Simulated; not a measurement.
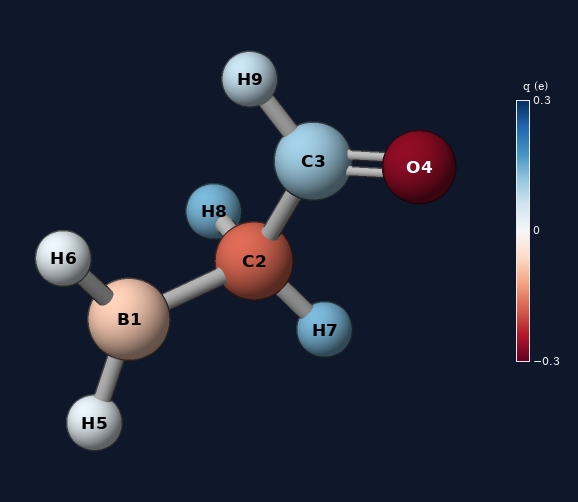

Atoms are coloured by their Mulliken charges. The geometry was computed by an optimisation with PBE0-D4/def2-TZVP. No frequency run is at hand to confirm it as a minimum. Properties computed with RKS PBE0-D4/def2-TZVP.

Which atom carries the highest charge (most positive or least negative)?

Answer. H7, H8 (0.14 e).

And the lowest?

Answer. O4 (−0.27 e).

List the Mulliken charges.

```
atom  value (e)
  B1      −0.08
  C2      −0.17
  C3       0.11
  O4      −0.27
  H5       0.03
  H6       0.03
  H7       0.14
  H8       0.14
  H9       0.07
```

Mulliken values depend strongly on the basis set and can even reverse the polarity of a bond.

Run time: the PBE0-D4/def2-TZVP relaxation behind this (9 atoms in its input) took 29 s on 2 threads of Arm Neoverse V2. The host was shared, so the time is rough. The program was a development build.
